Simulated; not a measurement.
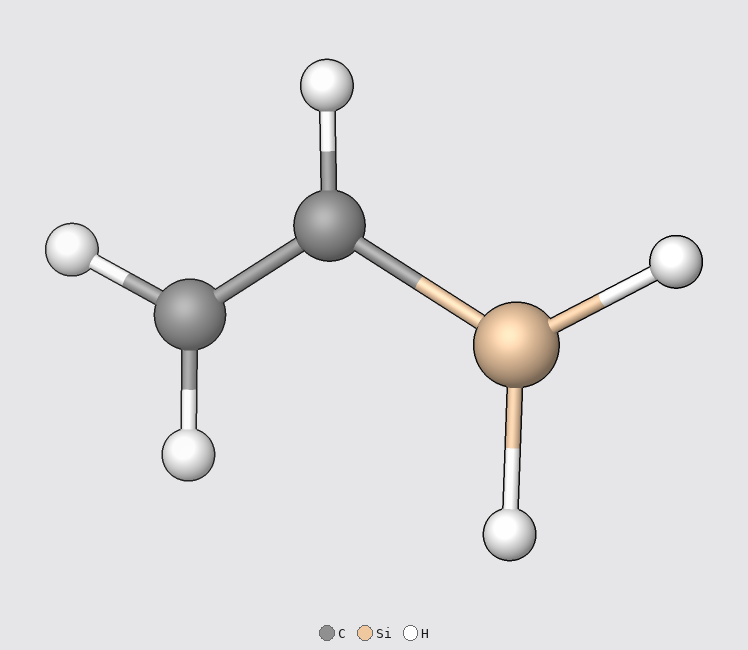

The species has charge +1 and is a spin singlet. The geometry was computed by an optimisation with PBE0-D4/def2-TZVP. No frequency run is at hand to confirm it as a minimum. Level of theory: RKS PBE0-D4/def2-TZVPP.

### What is the HOMO energy (Kohn–Sham orbital)?

−14.51 eV.

### Estimate the LUMO energy (Kohn–Sham orbital).

−8.94 eV.

### Estimate the dispersion correction.

−9.2 kJ/mol.

Cost: the PBE0-D4/def2-TZVPP run behind this (8 atoms in its input) needed 1.6 s on 2 threads of Arm Neoverse V2. The host was shared, so the time is rough. The program was a development build.
